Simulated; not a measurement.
# CH6F2OSi2: molecular dynamics, part 2 of 2

Purpose: to follow the molecule's vibrations and see whether its bonds hold. The start is relaxed first. Runs: 250 steps of 1 fs at constant energy, with velocities drawn for 1500 K; 250 steps of 0.5 fs under a Langevin thermostat at 3000 K. SMILES of the start: C[Si](F)(F)O[SiH3].

RKS LDA/STO-3G.

## Step 8: Positions and forces

Positions (Å) and forces (eV/Å):

```xyz
12
time_fs=31.0 T=849 dE=0.8619
Si   -0.056   -0.051   -0.385    0.751   -0.849    0.187
F    -0.497   -0.424    1.207    0.092    0.688   -1.683
C     1.877   -0.030   -0.416   -2.659   -4.457    0.912
H     2.107   -0.741    0.474    0.022    1.057   -1.871
H     2.187   -0.493   -1.383    0.220    0.437    0.797
H     2.335    0.865   -0.198    1.385    2.940    0.241
O    -0.703    1.393   -1.138   -1.972   -1.304    1.469
Si   -2.484    1.525   -0.750    1.814    0.650   -0.243
H    -3.109    0.813    0.370    0.561    0.013   -0.020
H    -2.656    2.962   -0.559   -0.036   -0.210    0.128
H    -3.286    1.185   -1.888   -0.076   -0.258   -0.555
F    -0.429   -1.450   -1.238   -0.103    1.293    0.639
12
time_fs=62.0 T=1011 dE=0.6416
Si    0.015   -0.143   -0.413   -0.951    1.661   -1.139
F    -0.619   -0.256    1.035   -0.396   -0.534    1.921
C     1.812    0.069   -0.379    2.696   -0.210    0.779
H     2.087   -0.101    0.682   -0.010    0.637   -0.054
H     2.394   -0.749   -0.833   -0.593   -0.140   -0.562
H     2.347    0.985   -0.724   -1.003   -0.228    0.280
O    -0.860    1.118   -1.045    1.324    0.366   -0.839
Si   -2.392    1.572   -0.680   -2.747   -0.378   -0.874
H    -3.134    0.582    0.153    0.422    0.480   -0.341
H    -2.463    2.852   -0.008    0.255    0.179    0.203
H    -3.260    1.766   -1.952    1.304   -0.331    1.390
F    -0.394   -1.422   -1.255   -0.301   -1.502   -0.763
12
time_fs=94.0 T=755 dE=0.9895
Si   -0.037   -0.236   -0.378    0.924    2.751   -2.945
F    -0.764   -0.215    1.053   -0.304   -0.380    0.963
C     1.861    0.257   -0.379   -1.671    0.701   -2.973
H     1.934    0.870    0.502    0.830    0.348    0.919
H     2.498   -0.637   -0.390    0.270    0.241    0.288
H     2.116    0.954   -1.320   -0.816   -1.967    2.371
O    -0.775    1.087   -1.315   -1.242    0.058    1.630
Si   -2.332    1.614   -0.564    2.116   -1.965    1.247
H    -3.080    0.410   -0.230   -0.094    0.046    0.064
H    -2.333    2.437    0.662    0.595   -0.391   -0.236
H    -3.193    2.367   -1.345   -0.649    0.933   -1.771
F    -0.363   -1.537   -1.300    0.040   -0.374    0.442
12
time_fs=125.0 T=720 dE=1.0270
Si   -0.146   -0.121   -0.484    2.905   -0.281   -1.500
F    -0.799   -0.309    0.950   -1.047    0.103    1.568
C     1.669    0.323   -0.391    0.451    0.548    2.822
H     1.819    1.321    0.175   -0.301   -1.363   -1.514
H     2.151   -0.411    0.336   -0.228    0.581   -1.424
H     2.142    0.323   -1.386    0.173    0.064    0.387
O    -0.848    1.124   -1.369    1.182   -1.715   -0.886
Si   -2.167    1.534   -0.493   -3.334    5.176   -0.277
H    -3.477    0.877   -0.462    0.448   -0.478   -0.295
H    -1.885    1.938    0.836    0.281   -0.163    1.108
H    -2.390    2.957   -1.093   -0.203   -2.031    0.596
F    -0.249   -1.599   -1.120   -0.329   -0.441   -0.584
12
time_fs=156.0 T=690 dE=1.0777
Si   -0.023   -0.184   -0.508   -1.213    0.467   -2.275
F    -0.881   -0.324    0.849   -0.194    0.054    0.982
C     1.781    0.369   -0.318    0.376    2.065    1.657
H     1.936    1.514   -0.500   -0.603   -2.229    0.750
H     2.235    0.060    0.680   -1.135    0.884   -0.670
H     2.502   -0.084   -0.952    0.492   -0.977   -1.797
O    -1.034    1.079   -1.395    3.146   -2.540    0.212
Si   -2.232    1.702   -0.435   -1.733   -1.615    3.605
H    -3.527    0.956   -0.539    0.814    0.264    0.028
H    -2.010    1.905    1.069    0.008   -0.369   -1.532
H    -2.517    2.977   -0.848   -0.325    2.191   -1.160
F    -0.182   -1.748   -1.119    0.366    1.805    0.199
12
time_fs=188.0 T=694 dE=1.0674
Si   -0.041   -0.222   -0.455   -2.982    0.485   -2.745
F    -0.895   -0.309    0.905   -0.117   -0.414    1.161
C     1.680    0.321   -0.320    0.621   -2.470   -1.373
H     1.843    1.130   -0.996    0.446    0.989   -0.714
H     1.767    0.652    0.683    1.203    0.302    1.508
H     2.314   -0.585   -0.649   -0.574    1.802    1.118
O    -1.113    0.911   -1.298    3.555   -1.740   -0.981
Si   -2.193    1.784   -0.447   -3.497    1.055   -1.027
H    -3.226    0.820   -0.167   -0.636   -0.028    0.488
H    -1.938    2.478    0.742    0.874    0.538    1.407
H    -2.940    2.869   -1.270    1.406   -1.470    0.554
F    -0.027   -1.658   -1.286   -0.299    0.951    0.604
12
time_fs=219.0 T=962 dE=0.7114
Si   -0.166   -0.194   -0.443   -0.150   -0.070    0.294
F    -0.851   -0.425    1.091    0.539    0.209   -1.887
C     1.596    0.333   -0.289    0.528   -0.539    2.333
H     2.020    0.682   -1.209    0.469    0.004   -1.038
H     1.718    1.138    0.436   -0.126    0.473    0.155
H     2.197   -0.502    0.166   -0.401    0.576   -0.901
O    -1.080    0.865   -1.444    0.587   -1.539    0.572
Si   -2.119    1.736   -0.467    0.334    2.628    2.319
H    -3.054    1.223    0.571    0.729   -0.292   -0.485
H    -1.292    2.877    0.160   -0.896   -1.393   -0.317
H    -2.939    2.425   -1.356   -1.082    0.654   -1.175
F    -0.013   -1.508   -1.379   -0.530   -0.710    0.131
12
time_fs=250.0 T=1040 dE=0.6187
Si   -0.089   -0.222   -0.492   -0.544    0.680    1.026
F    -0.794   -0.591    0.990    0.622    0.367   -1.289
C     1.666    0.537   -0.113   -1.216    1.700   -2.550
H     2.473    0.327   -0.850   -0.854    0.399   -0.342
H     1.589    1.658    0.068    0.060   -1.407   -0.511
H     2.086    0.134    0.742    0.612   -1.301    2.959
O    -1.177    0.774   -1.408    0.461   -0.435    0.983
Si   -2.116    1.861   -0.468   -1.570    0.222   -1.926
H    -2.707    1.408    0.777    0.050   -0.234    0.082
H    -1.362    3.032   -0.216    0.695    0.845    0.476
H    -3.238    2.364   -1.391    1.214   -0.832    1.047
F    -0.161   -1.595   -1.365    0.470   -0.004    0.044
```

Reading of run 1. The temperature starts at 1500 K and averages 782 K in the second half, where it ranges from 473 to 1156 K. About half is expected from a start at a minimum: kinetic energy passes into potential energy until both shares match. The total energy strays from its start by at most 2.93 meV/atom, 3.4 % of the mean kinetic energy, fair for a step of 1 fs. No bond forms or breaks.

## Step 9: Run 2

250 steps of 0.5 fs under a Langevin thermostat at 3000 K, from the relaxed start.

The input, input.yaml:

```yaml
crystal:
  periodic: [false, false, false]
  atoms:
    - { symbol: Si, position_ang: [-0.026364, -0.097237, -0.34318] }
    - { symbol: F, position_ang: [-0.471242, -0.410942, 1.194931] }
    - { symbol: C, position_ang: [1.823111, 0.054959, -0.517812] }
    - { symbol: H, position_ang: [2.327717, -0.887371, -0.267486] }
    - { symbol: H, position_ang: [2.094619, 0.323299, -1.547095] }
    - { symbol: H, position_ang: [2.213412, 0.836302, 0.147291] }
    - { symbol: O, position_ang: [-0.691495, 1.364429, -0.848307] }
    - { symbol: Si, position_ang: [-2.390332, 1.451654, -0.869085] }
    - { symbol: H, position_ang: [-2.987385, 1.160078, 0.428683] }
    - { symbol: H, position_ang: [-2.71658, 2.815365, -1.241681] }
    - { symbol: H, position_ang: [-2.983348, 0.542839, -1.842629] }
    - { symbol: F, position_ang: [-0.631813, -1.326475, -1.229629] }
basis:
  gaussian: { orbitals: STO-3G }
hamiltonian:
  xc: lda
md:
  timestep: 0.5
  n_steps: 250
  ensemble: nvt_langevin
  temperature: 3000.0
  initial_velocities: maxwell_boltzmann
  seed: 514176
  friction: 0.02
```

Launch:

```bash
$ dft run input.yaml --threads 1 --pin off --max-ram 2048MiB --backend cpu --events-out ev --progress --plain --runs-dir out
```

What it wrote, cut to the lines that bear on the results:

```text
Warning: RAYON_NUM_THREADS=1 ignored (pool sized by the plan → 1); use --threads N
[...]
Functional definition: SPW92
[...]
621 factors; integrals over basis functions are off by at most 8.3e-6 eV
[...]
mean field -23944.16925551 eV, -879.9319901992 hartree, gradient 9.8e-6 eV, S^2 0.000000; 0 other end points of the search recorded, 0 dependent functions left out
[...]
reference -23944.16927806 eV, -879.9319910280 hartree; 33, 33 occupied and 11, 11 virtual orbitals, 621 factors
md step     0: t =     0.00 fs  T =  2750.0 K  F+E_penalty+E_count = -23944.16925551 eV  E_kin = 4.265580 eV  (24 SCF iters)
[...]
md step    31: t =    15.50 fs  T =  1906.8 K  F+E_penalty+E_count = -23942.76022746 eV  E_kin = 2.957723 eV  (28 SCF iters)
[...]
md step    62: t =    31.00 fs  T =  1942.7 K  F+E_penalty+E_count = -23941.77622646 eV  E_kin = 3.013436 eV  (26 SCF iters)
[...]
md step    93: t =    46.50 fs  T =  2234.4 K  F+E_penalty+E_count = -23941.24549631 eV  E_kin = 3.465887 eV  (27 SCF iters)
[...]
md step   122: t =    61.00 fs  T =  3254.1 K  F+E_penalty+E_count = -23940.60946325 eV  E_kin = 5.047487 eV  (27 SCF iters)
md step   123: t =    61.50 fs  T =  3289.4 K  F+E_penalty+E_count = -23940.75261009 eV  E_kin = 5.102237 eV  (27 SCF iters)
```

## Step 10: More of the same log: dynamics from the start

The log, continued, cut to the lines that bear on the results:

```text
md step   124: t =    62.00 fs  T =  3313.2 K  F+E_penalty+E_count = -23940.94084237 eV  E_kin = 5.139111 eV  (27 SCF iters)
[...]
md step   155: t =    77.50 fs  T =  1890.0 K  F+E_penalty+E_count = -23939.68152395 eV  E_kin = 2.931541 eV  (28 SCF iters)
[...]
md step   186: t =    93.00 fs  T =  2354.0 K  F+E_penalty+E_count = -23940.60361122 eV  E_kin = 3.651303 eV  (29 SCF iters)
[...]
md step   217: t =   108.50 fs  T =  2042.6 K  F+E_penalty+E_count = -23941.39106795 eV  E_kin = 3.168299 eV  (27 SCF iters)
[...]
md step   248: t =   124.00 fs  T =  2368.9 K  F+E_penalty+E_count = -23940.08920580 eV  E_kin = 3.674459 eV  (29 SCF iters)
md step   249: t =   124.50 fs  T =  2282.7 K  F+E_penalty+E_count = -23939.94117875 eV  E_kin = 3.540678 eV  (29 SCF iters)
[...]
Atom 2 at     1.998009     0.359595    -0.604651 Å, force     0.733185    -0.003515    11.778266 eV/Å
Atom 3 at     2.103890    -0.178795    -1.424011 Å, force     1.147223    -2.230092    -5.790289 eV/Å
Atom 4 at     2.611924     1.286978    -0.267326 Å, force    -1.338950    -1.473178    -1.726831 eV/Å
Atom 5 at     2.434796    -0.501360     0.289255 Å, force    -1.285917     2.923980    -3.129316 eV/Å
Atom 6 at    -0.718266     1.968055    -0.735569 Å, force     0.614388    -2.175368     0.712205 eV/Å
Atom 7 at    -2.406790     1.367164    -1.095386 Å, force     2.129468     2.401665     0.295980 eV/Å
Atom 8 at    -2.350070     0.183378    -0.352666 Å, force    -1.443199    -1.437201     0.337708 eV/Å
Atom 9 at    -3.490862     2.225508    -0.407200 Å, force     1.187580    -0.565700    -1.288067 eV/Å
Atom 10 at    -2.300017     1.326532    -2.588253 Å, force    -1.123830    -0.055481     0.767465 eV/Å
Atom 11 at    -0.781797    -0.502882    -1.386248 Å, force     2.378588    -0.085184     1.654747 eV/Å
Dipole moment:     0.434747    -0.366320     0.235220 e Å
```

Wall time 4.3 min (1 thread of AMD EPYC 9R45 (Zen 5), shared host); peak memory 0.11 GiB.

## Step 11: What the atoms did

The trajectory, every 10 steps (energies from step 0):

```tsv
time (fs)	T (K)	potential energy change (meV/atom)
0.0	2750	0.0
5.0	1186	144.4
10.0	1447	150.1
15.0	1989	105.4
20.0	1571	181.6
25.0	1738	223.0
30.0	2145	187.8
35.0	2123	147.4
40.0	1671	217.8
45.0	2200	257.0
50.0	2444	241.4
55.0	2250	298.8
60.0	2714	311.0
65.0	3236	238.4
70.0	2889	245.3
75.0	2047	350.3
80.0	2823	255.9
85.0	2623	281.3
90.0	2384	326.7
95.0	2604	240.4
100.0	3311	128.4
105.0	2186	256.2
110.0	2064	217.7
115.0	2438	206.4
120.0	2357	265.4
125.0	2302	362.9
```

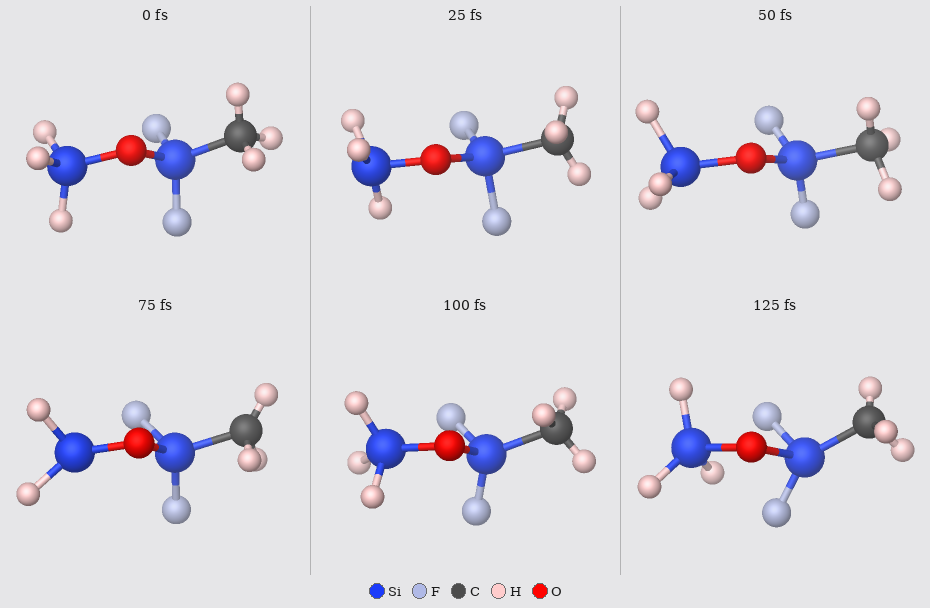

The system at six times, viewed from a free direction. Sticks join atoms within a bonding distance in each frame.

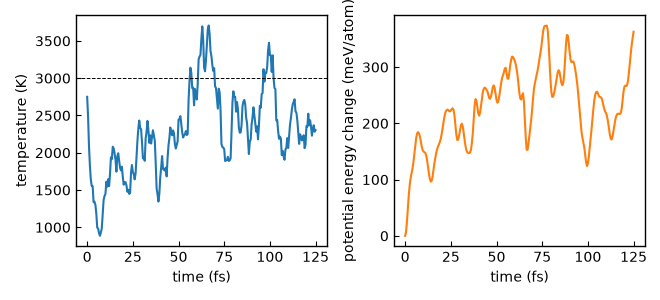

Time series of the run, each on its own scale. The dashed line is the set temperature.

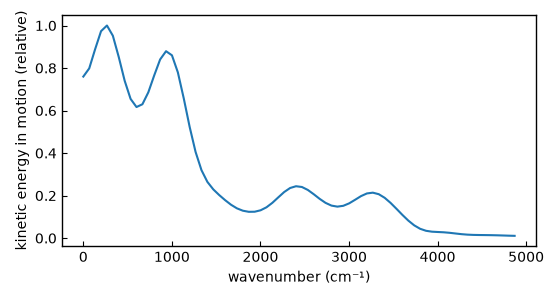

Power spectrum of the mass-weighted velocities; a run of 125 fs resolves no finer than about 530 cm⁻¹.

Maxima of the velocity power spectrum (cm⁻¹, relative height; resolution about 530 cm⁻¹): 930 (88).

## Step 12: Positions and forces

Positions (Å) and forces (eV/Å):

```xyz
12
time_fs=15.5 T=1907 dE=1.4090
Si   -0.069   -0.049   -0.369    3.313    1.939    2.252
F    -0.357   -0.482    1.221    0.045    0.478   -1.212
C     1.961    0.072   -0.475   -0.365    0.510   -1.723
H     2.409   -0.447    0.337    0.009   -1.416    1.486
H     2.691   -0.230   -1.354   -2.479    0.864    1.250
H     2.191    1.104   -0.169   -0.041    0.363   -0.675
O    -0.753    1.520   -0.686    1.143   -1.877    0.107
Si   -2.427    1.574   -0.861   -0.787    2.243   -2.238
H    -3.186    1.103    0.254   -0.151    0.422    1.082
H    -2.522    2.989   -1.463   -0.287   -1.290    1.539
H    -3.189    0.912   -1.902    0.631   -0.736   -0.418
F    -0.672   -1.231   -1.211   -1.032   -1.500   -1.450
12
time_fs=31.0 T=1943 dE=2.3930
Si   -0.014    0.067   -0.344   -1.799   -1.038    1.359
F    -0.268   -0.516    1.289    0.188    1.020   -2.663
C     1.900   -0.096   -0.349   -2.150   -0.141    3.122
H     1.848   -0.467    0.822    1.321    1.354   -3.177
H     2.002   -1.001   -0.941    0.858   -0.282   -0.437
H     2.569    0.758   -0.645   -0.561   -0.962    0.616
O    -0.857    1.540   -0.573    0.460   -0.202   -0.237
Si   -2.574    1.748   -0.876    3.571    3.454    3.983
H    -3.072    1.000    0.316   -0.784    0.830   -0.685
H    -2.646    3.417   -1.050   -0.306   -3.589    0.539
H    -2.809    1.092   -2.013   -1.333   -1.709   -3.350
F    -0.654   -1.144   -1.341    0.536    1.266    0.931
12
time_fs=47.0 T=2300 dE=2.9762
Si   -0.038   -0.023   -0.266    0.928    2.776   -2.501
F    -0.346   -0.594    1.134   -1.617   -1.249    3.433
C     1.848   -0.288   -0.209   -0.191    5.319   -1.621
H     1.998    0.012    0.836    0.869    0.153    0.025
H     2.105   -1.307   -0.284    0.572   -1.825   -0.676
H     2.436    0.467   -0.955   -1.359   -2.537    2.210
O    -0.789    1.538   -0.594   -1.643    0.077    0.500
Si   -2.579    1.810   -0.835   -0.924    3.595   -1.482
H    -3.851    1.283   -0.243    1.383   -0.587    0.572
H    -2.989    3.512   -0.562    1.649   -3.930   -0.503
H    -3.073    1.665   -2.313    1.413    0.041    1.690
F    -0.689   -0.839   -1.438   -1.080   -1.833   -1.647
12
time_fs=62.5 T=3527 dE=3.0484
Si   -0.093    0.163   -0.283   -1.348    0.873   -0.738
F    -0.478   -0.596    1.132   -0.702    0.594   -0.323
C     1.756   -0.147   -0.166    4.107   -3.310   -2.958
H     2.590    0.380    0.412   -2.086   -0.527    0.575
H     1.883   -1.407   -0.015   -0.465    4.375    0.013
H     2.328   -0.035   -1.191   -1.852   -0.275    1.309
O    -0.786    1.765   -0.684    4.321   -2.678    0.499
Si   -2.437    1.806   -0.911    0.551    3.087    0.426
H    -2.811    0.431   -0.539   -1.170    0.477   -0.241
H    -2.333    3.008    0.170   -2.165   -1.710   -1.596
H    -2.712    2.416   -2.364   -0.048   -1.261    2.148
F    -0.907   -0.728   -1.457    0.858    0.357    0.888
12
time_fs=78.0 T=1898 dE=4.3952
Si   -0.141    0.406   -0.297   -2.368   -7.634   -1.627
F    -0.728   -0.448    1.116    1.052    2.055   -1.871
C     1.689   -0.030   -0.362   -1.358    5.850   -5.443
H     1.777    0.809    0.287    2.996    1.428    0.499
H     1.572   -0.750    0.240    0.170   -7.613    5.599
H     2.337   -0.270   -1.252   -0.953    1.069    1.093
O    -0.532    1.914   -0.772   -2.441    2.573    0.553
Si   -2.306    1.724   -0.916   -1.360    0.704   -5.439
H    -2.683    0.312   -1.155    0.272    0.743    0.340
H    -3.487    2.176   -0.343   -0.616    1.339    2.696
H    -2.781    2.436   -2.270    1.685   -1.212    1.849
F    -1.138   -0.531   -1.446    2.921    0.699    1.750
12
time_fs=94.0 T=2366 dE=3.2981
Si   -0.140    0.313   -0.338    1.974    5.997   -1.606
F    -0.810   -0.150    0.987   -1.103   -0.982    2.985
C     1.705    0.247   -0.443    4.143   -2.328   -0.399
H     2.323    1.213   -0.550   -1.920   -0.921   -0.652
H     2.487   -0.248    0.389   -3.246    0.489   -2.413
H     1.715   -0.390   -1.473    1.267    1.624    2.524
O    -0.516    2.094   -0.792   -1.744   -5.211    1.003
Si   -2.326    1.609   -1.024    3.514    2.113   -1.305
H    -2.785    0.275   -0.987   -1.101   -0.627    0.184
H    -2.742    2.208    0.196   -1.328    1.035    0.237
H    -2.308    2.074   -2.436   -1.301    0.248    0.794
F    -1.069   -0.431   -1.429    0.846   -1.436   -1.353
12
time_fs=109.5 T=2196 dE=2.6483
Si    0.045    0.445   -0.300   -1.339   -6.665    1.663
F    -0.925    0.078    1.048    1.805   -0.133   -0.627
C     1.819    0.314   -0.561    1.588    4.046   -0.754
H     2.103    1.024   -1.445   -0.805   -1.407    1.511
H     2.134    0.905    0.316    0.955   -0.211    0.020
H     2.473   -0.527   -0.662   -0.157   -1.453    0.158
O    -0.654    1.722   -0.753   -1.197    7.463   -1.251
Si   -2.266    1.502   -1.103   -1.978    3.834   -1.326
H    -3.235    0.571   -0.907   -1.162   -2.820    1.143
H    -3.029    2.674   -0.480    1.376   -1.035    0.100
H    -2.765    1.886   -2.434    1.364   -0.327   -0.260
F    -0.870   -0.377   -1.426   -0.450   -1.293   -0.379
12
time_fs=125.0 T=2302 dE=4.3554
Si    0.130    0.339   -0.147   -3.239    4.071   -6.062
F    -0.966    0.254    1.032    0.241   -1.371    2.451
C     1.998    0.360   -0.605    0.733   -0.004   11.778
H     2.104   -0.179   -1.424    1.147   -2.230   -5.790
H     2.612    1.287   -0.267   -1.339   -1.473   -1.727
H     2.435   -0.501    0.289   -1.286    2.924   -3.129
O    -0.718    1.968   -0.736    0.614   -2.175    0.712
Si   -2.407    1.367   -1.095    2.130    2.402    0.296
H    -2.350    0.183   -0.353   -1.443   -1.437    0.338
H    -3.491    2.225   -0.407    1.188   -0.566   -1.288
H    -2.300    1.327   -2.588   -1.124   -0.056    0.767
F    -0.782   -0.503   -1.386    2.379   -0.085    1.655
```

Reading of run 2. Against a set 3000 K the second half averages 2564 K with a spread of 463 K; 253 meV/atom has gone into potential energy, and a thermostat that acts over some 50 fs has not made it up in 125 fs. The bonds all hold.

## Step 13: Results

What follows sums up all 2 parts.

| quantity | value |
| --- | --- |
| relaxation of the start | 23 moves, 0.177 eV lower |
| run 1: length | 250 steps of 1 fs |
| run 1: temperature, first and last step | 1500 and 1040 K |
| run 1: temperature, second half | mean 782 K, from 473 to 1156 K |
| run 1: potential energy, second half | +79 meV/atom from this run's first step |
| run 1: largest change of the total energy | 2.93 meV/atom |
| run 1: bonds formed or broken | 0 |
| run 2: length | 250 steps of 0.5 fs |
| run 2: temperature, first and last step | 2750 and 2302 K |
| run 2: temperature, second half | mean 2564 K, from 1889 to 3706 K |
| run 2: potential energy, second half | +253 meV/atom from this run's first step |
| run 2: bonds formed or broken | 0 |

In words: Mean temperatures of the second halves: 782 K, 2564 K. No bond formed or broke in any run. 125 fs on 12 atoms is far too short and small for converged averages. The nuclei move classically, without zero-point motion, which matters most for hydrogen. The basis is very small, so the numbers are rough.
